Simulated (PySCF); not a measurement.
# [NO2]+ (SMILES O=[N+]=O) at PBE/def2-TZVP (max memory mb 1860, preoptimised minimum)

Aim: an optimisation with harmonic vibrations of [NO2]+. Input form: a Python script.

Program for the calculation: PySCF 2.14.0.

**1. Starting point**

The species is [NO2]+ (3 atoms), typed as a singlet with charge +1. SMILES: `O=[N+]=O`. The coordinates come from a GFN2-xTB symmetrised relaxation. The run starts from this shape.

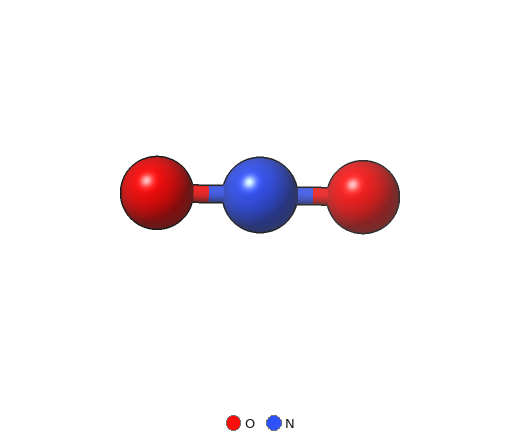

The structure, seen from a chosen angle (oxygen red, nitrogen blue).

**2. An optimisation with harmonic vibrations at PBE/def2-TZVP (max memory mb 1860, preoptimised minimum)**

Contents of start.xyz:

```xyz
3
NO2
O      0.000000     0.000000    -1.090823
N      0.000000     0.000000     0.000000
O      0.000000     0.000000     1.090823
```

Contents of calc.py:

```python
import numpy
from pyscf import gto, dft, symm
from pyscf.hessian import thermo
from pyscf.geomopt.geometric_solver import kernel as optimise

molecule = gto.Mole()
molecule.atom = 'start.xyz'
molecule.charge = 1
molecule.verbose = 3
molecule.basis = 'def2-tzvp'
molecule.max_memory = 1860
molecule.build()

ks = dft.RKS(molecule)
ks.xc = 'pbe'
ks.conv_tol = 1e-10
ks.grids.level = 4
converged, mol_eq = optimise(ks, maxsteps=80)
print('converged:', converged)
print(mol_eq.tostring())

ks.reset(mol_eq)
molecule = mol_eq
ks.kernel()
energy = ks.e_tot
print('E = %.10f Eh' % energy)
hess = ks.Hessian().kernel()
modes = thermo.harmonic_analysis(molecule, hess)
print('frequencies (1/cm)', numpy.round(modes['freq_wavenumber'], 1))
symm.geom.TOLERANCE = 1e-3  # for the symmetry number
th = thermo.thermo(ks, modes['freq_au'], 298.15, 101325)
thermo.dump_thermo(molecule, th)
```

The run is started by

```
OMP_NUM_THREADS=1 python calc.py
```

Output:

```text
maxiter                   80
----------------------------------------------------------
Custom engine selected.
Bonds will be generated from interatomic distances less than 1.20 times sum of covalent radii
9 internal coordinates being used (instead of 9 Cartesians)
Internal coordinate system (atoms numbered from 1):
Distance 1-2
Distance 2-3
LinearAngleX 1-2-3
LinearAngleY 1-2-3
Translation-X 1-3
Translation-Y 1-3
Translation-Z 1-3
Rotation-A 1-3
Rotation-B 1-3
Rotation-C 1-3
> ===== Optimization Info: ====
> Job type: Energy minimization
> Maximum number of optimization cycles: 80
> Initial / maximum trust radius (Angstrom): 0.100 / 0.300
> Convergence Criteria:
> Will converge when all 5 criteria are reached:
>  |Delta-E| < 1.00e-06
>  RMS-Grad  < 3.00e-04
>  Max-Grad  < 4.50e-04
>  RMS-Disp  < 1.20e-03
>  Max-Disp  < 1.80e-03
> === End Optimization Info ===

Geometry optimization cycle 1
Cartesian coordinates (Angstrom)
 Atom        New coordinates             dX        dY        dZ
   O   0.000000   0.000000  -1.090823    0.000000  0.000000  0.000000
   N   0.000000   0.000000   0.000000    0.000000  0.000000  0.000000
   O   0.000000   0.000000   1.090823    0.000000  0.000000 -0.000000

WARN: Mole.unit (angstrom) is changed to Bohr

converged SCF energy = -204.628556718794
--------------- RKS_Scanner gradients ---------------
[... 6 lines left out ...]
Step    0 : Gradient = 7.965e-02/9.755e-02 (rms/max) Energy = -204.6285567188
[... 8 lines left out ...]
converged SCF energy = -204.634771960021
[... 16 lines left out ...]
converged SCF energy = -204.635220598544
[... 16 lines left out ...]
converged SCF energy = -204.635228935237
[... 16 lines left out ...]
converged SCF energy = -204.635228948137
[... 9 lines left out ...]
Converged! =D
[... 1 line left out ...]
converged: True
O          -0.00000000       -0.00000000       -1.12885386
N           0.00000000       -0.00000000       -0.00000011
O           0.00000000        0.00000000        1.12885397
converged SCF energy = -204.635228948137
E = -204.6352289481 Eh
frequencies (1/cm) [ 626.4  626.4 1389.2 2395.3]
temperature 298.1500 [K]
pressure 101325.00 [Pa]
Rotational constants [GHz] inf 12.39421 12.39421
Symmetry number 2
Zero-point energy (ZPE) 0.01148 [Eh]   30130.098 [J/mol]
                           tot       elec      trans        rot        vib
Entropy [J/mol/K]       214.220      0.000    156.497     54.243      3.480
Cv [J/mol/K]             29.426      0.000     12.472      8.314      8.640
Cp [J/mol/K]             37.741      0.000     20.786      8.314      8.640
Internal energy [J/mol]                      3718.434   2478.956  30917.389
Internal energy [Eh]   -204.62109  -204.63523
Enthalpy [J/mol]                             6197.391   2478.956  30917.389
Enthalpy [Eh]          -204.62015
Gibbs free energy [J/mol]                  -40462.132 -13693.585  29879.697
Gibbs free energy [Eh] -204.64448
```

Run time: 78 s. Hardware: 1 thread of Intel Xeon 6975P-C (Granite Rapids), shared host; peak memory 1.3 GiB.

**3. Outcome**

At PBE/def2-TZVP (max memory mb 1860, preoptimised minimum):

| quantity | value |
| --- | --- |
| total energy | -204.63523 Eh |
| HOMO energy | -19.44 eV |
| LUMO energy | -12.21 eV |
| HOMO–LUMO gap | 7.23 eV |
| lowest harmonic wavenumber | 626 cm⁻¹ |
| highest harmonic wavenumber | 2395 cm⁻¹ |
| zero-point energy | 30.1 kJ/mol |
| ideal-gas entropy at 298.15 K (symmetry number 2 as used) | 51.2 cal/(mol K) |

At the final geometry: Bond lengths: O1–N2 1.129 Å, N2–O3 1.129 Å. Angles: O1–N2–O3 180.0°. All 4 modes are real, so the shape is a minimum at this level. Mulliken charges run from +0.11 on O1 to +0.77 on N2; they depend strongly on the basis.
